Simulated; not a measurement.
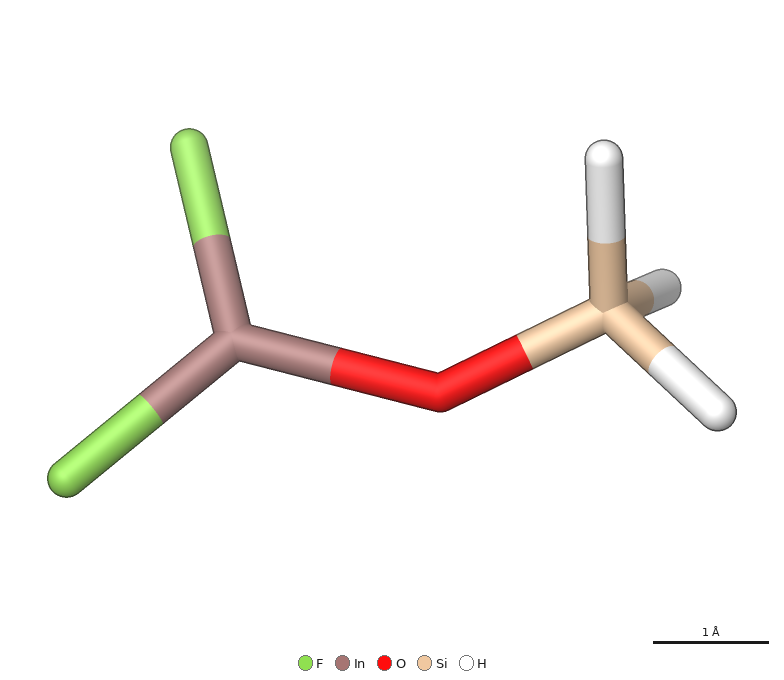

Starting geometry of the run.

The calculation was set up as follows.

```yaml
crystal:
  periodic: [false, false, false]
  atoms:
    - {symbol: F, position_ang: [0.514458, -1.755038, 2.213074]}
    - {symbol: In, position_ang: [1.002471, -1.487778, 0.367135]}
    - {symbol: F, position_ang: [2.249692, -2.739678, -0.386002]}
    - {symbol: O, position_ang: [0.275468, -0.026090, -0.684833]}
    - {symbol: Si, position_ang: [-0.771038, 1.214322, -0.428794]}
    - {symbol: H, position_ang: [-0.333083, 2.050482, 0.722171]}
    - {symbol: H, position_ang: [-2.138558, 0.701583, -0.142674]}
    - {symbol: H, position_ang: [-0.799399, 2.042209, -1.660067]}
basis:
  gaussian: {orbitals: def2-SVP}
hamiltonian: {xc: {name: revPBE}, dispersion: d3bj}
md: {timestep: 1 fs, n_steps: 20, ensemble: nvt_langevin, temperature: 1000, initial_velocities: maxwell_boltzmann, friction: 0.01, seed: 913}
```

Command:

```sh
dft run in.yaml --threads 4 --pin off --events-out ev --progress --plain --max-ram 10444MiB
```

Result (its end):

```
mean field -20571.47694079 eV, -755.9878337262 hartree, gradient 1.5e-5 eV, S^2 0.000000; 1 other end points of the search recorded, 0 dependent functions left out
the calculation of the forces begins
reference -20571.47700781 eV, -755.9878361891 hartree; 32, 32 occupied and 69, 69 virtual orbitals, 1125 factors
md step    20: t =    20.00 fs  T =   925.1 K  F+E_penalty+E_count = -20571.79049486 eV  E_kin = 0.956584 eV  (28 SCF iters, 3 dispersion substeps)
Total energy: -20571.79056188 eV, -755.9993590888 hartree
Atom 0 at     0.484581    -1.743887     2.300412 Å, force     0.291534     0.127261    -0.621158 eV/Å
Atom 1 at     1.035339    -1.480632     0.377374 Å, force    -0.591847    -0.100802     0.736640 eV/Å
Atom 2 at     2.218359    -2.845517    -0.395331 Å, force     0.129103     0.004476    -0.033632 eV/Å
Atom 3 at     0.030467    -0.162349    -0.722778 Å, force    -0.211753     0.608518    -0.143009 eV/Å
Atom 4 at    -0.761372     1.362157    -0.530638 Å, force    -1.249562    -2.839383    -2.254470 eV/Å
Atom 5 at    -0.152850     1.994974     0.539110 Å, force     1.009220     1.615680     1.938998 eV/Å
Atom 6 at    -2.275144     1.019313    -0.166943 Å, force     1.058974     0.597301    -0.451353 eV/Å
Atom 7 at    -0.500882     2.013868    -1.917339 Å, force    -0.435668    -0.013051     0.827984 eV/Å
Dipole moment:    -0.034047     0.503091    -0.120584 e Å
```

The calculation finished and met its thresholds.

Run time: the calculation behind this (8 atoms in its input) took 19 s of wall time on 4 threads of Arm Neoverse V2. The host was shared, so the time is rough. The program was a development build.
